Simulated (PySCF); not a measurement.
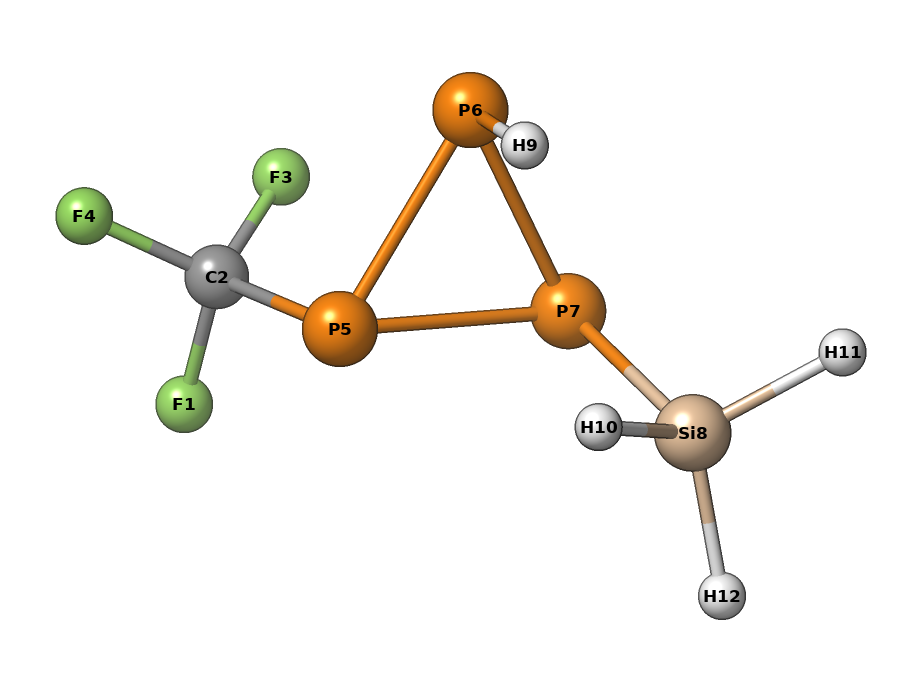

The computed structure is the end point of a PBE0-D3(BJ)/def2-SVP optimisation. No frequency run is at hand to confirm it as a minimum. Properties computed with B3LYP/pcJ-1 indirect spin-spin coupling, non-relativistic, gas phase (PySCF 2.14.0). Isotopes: 13C, 19F, 1H, 31P, 29Si.

Give the spin–spin coupling constants of these pairs, with the number of bonds between them: P6/H9, P5/H9, P6/Si8, P7/H11, F4/P7, P5/H12.

```
   pair  bonds apart  J (Hz)
 P6, H9            1    97.3
 P5, H9            2    21.2
P6, Si8            2    −4.8
P7, H11            2    28.2
 F4, P7            3   −13.8
P5, H12            3    −1.3
```

Density functionals are unreliable for couplings to fluorine, so those rows may be far off.

Cost: the B3LYP/pcJ-1 indirect spin-spin coupling run behind this (12 atoms in its input) took 4.2 min of wall time on one thread of Arm Neoverse N1, with a peak memory of 1.2 GiB. The host was shared with other jobs.
